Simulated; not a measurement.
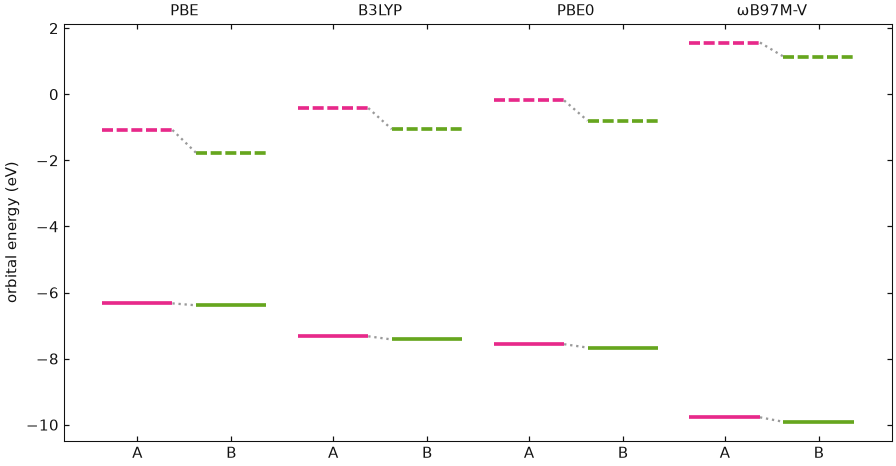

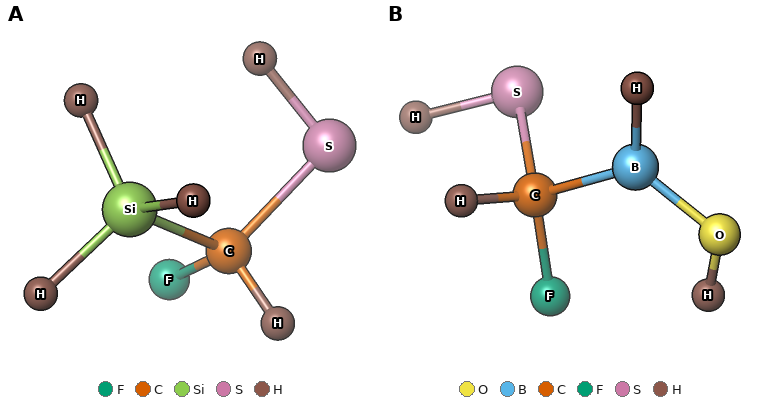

One change: A, CH₅FSSi (SMILES F[C@H]([SiH3])S), becomes B, CH₄BFOS (SMILES OB[C@H](F)S). SiH₃ on C is replaced by BH₂O (bound through B). HOMO (solid) and LUMO (dashed) computed in def2-TZVPP at PBE0-D4/def2-TZVP geometries, both minima by their frequencies, gas phase. Empty levels above zero depend strongly on the basis.

What does the change do to HOMO and LUMO?

Answer. PBE: the HOMO falls by 0.06 eV, the LUMO falls by 0.69 eV, and the separation goes from 5.25 to 4.62 eV. B3LYP: the HOMO falls by 0.10 eV, the LUMO falls by 0.64 eV, and the separation goes from 6.91 to 6.36 eV. PBE0: the HOMO falls by 0.10 eV, the LUMO falls by 0.61 eV, and the separation goes from 7.38 to 6.87 eV. ωB97M-V: the HOMO falls by 0.14 eV, the LUMO falls by 0.42 eV, and the separation goes from 11.34 to 11.05 eV.

Do the functionals agree on the effect?

Answer. They agree on the direction for both levels; the HOMO shift lies between −0.14 and −0.06 eV and the LUMO shift between −0.69 and −0.42 eV, while the separations themselves differ by up to 6.4 eV between functionals.

Note: one conformer of each flexible molecule.
